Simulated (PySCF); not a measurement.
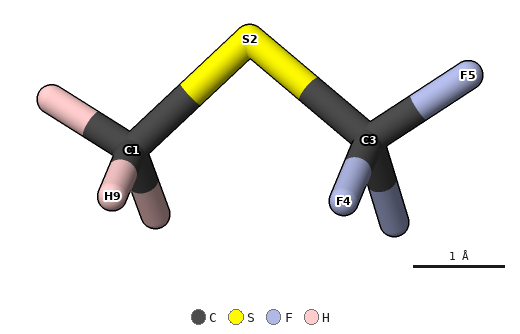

The input geometry (stick view, seen at a tilt; atoms are numbered from 1 in the order of the input).

C₂H₃F₃S: frequency calculation

C₂H₃F₃S, computed with PBE0/pcSseg-1 displacements along normal modes, gas phase (PySCF 2.14.0).

The input sets isotopic masses.

Input file:
```
{"job": {"xc": "PBE0", "basis": "pcSseg-1", "grid": 2, "temperatures": [250, 400], "kind": "vib", "mass_numbers": [12, 32, 12, 19, 19, 19, 2, 1, 1]}, "charge": 0, "multiplicity": 1}
C     -2.276885    -0.248755     1.442701
S     -0.549320    -0.739925     1.666231
C     -0.086567    -0.859644    -0.071799
F     -0.811182    -1.765711    -0.739963
F      1.193327    -1.218185    -0.144421
F     -0.232507     0.298617    -0.727305
H     -2.689370    -0.133735     2.448237
H     -2.347888     0.706872     0.917528
H     -2.839463    -1.021758     0.913482
```

The first line tells a small driver script what to run in PySCF; the rest is the geometry in Å.

Hardware: 1 CPU thread, shared host.

Launch command:
```bash
OMP_NUM_THREADS=1 python <driver script> task.json out
```

What the program printed:
```
mode    cm-1    km/mol   phi_rrr   E(+)/cm-1  E(-)/cm-1
  1     71.53     1.68      -4.0      14.13      14.58
  2    117.47     0.03     -12.5      74.44      76.48
  3    183.01     2.49      31.4      34.65      31.86
  4    334.07     0.15      -0.9      60.14      60.17
  5    352.03     1.28      31.9      64.57      62.18
  6    463.76     2.80      46.6      85.16      81.90
  7    544.77     1.54       0.3      98.11      98.08
  8    559.55     0.45      23.3     101.56      99.93
  9    691.83     6.42     137.2     129.50     119.89
 10    775.46    12.32      78.0     142.45     136.79
 11    851.85     5.82     -53.0     151.82     155.79
 12    962.00     4.81      -0.8     174.42     174.38
 13   1151.93   383.17     -27.4     206.33     208.30
 14   1177.27   300.48       2.9     212.41     212.21
 15   1226.56   264.86     352.7     234.05     208.66
 16   1257.80    50.26     -19.4     226.37     227.77
 17   1272.43     0.19       2.9     229.41     229.18
 18   1457.18    15.20    -103.4     258.70     266.40
 19   2307.37     1.36   -1211.2     374.79     461.82
 20   3108.03     8.38    1327.5     609.78     514.46
 21   3179.41     0.30      11.5     575.63     574.89
```

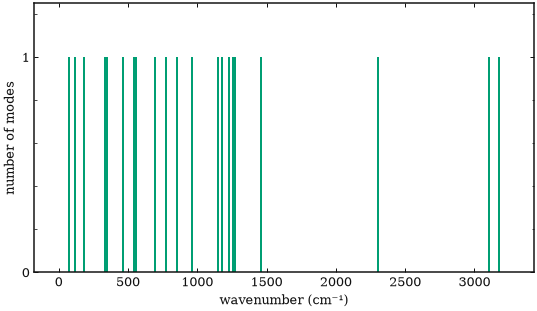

Harmonic vibrational wavenumbers from the force constants; neighbouring modes closer than 14 cm⁻¹ are counted in one stick. 21 modes from 72 to 3179 cm⁻¹, none imaginary.

Summary:

```tsv
quantity	value
outcome	converged
wavenumbers, lowest and highest	72 and 3179 cm⁻¹
wall time	7.3 min
peak memory	0.64 GiB
```

Hardware: one thread of AMD EPYC 7B13. The machine was shared with other jobs.
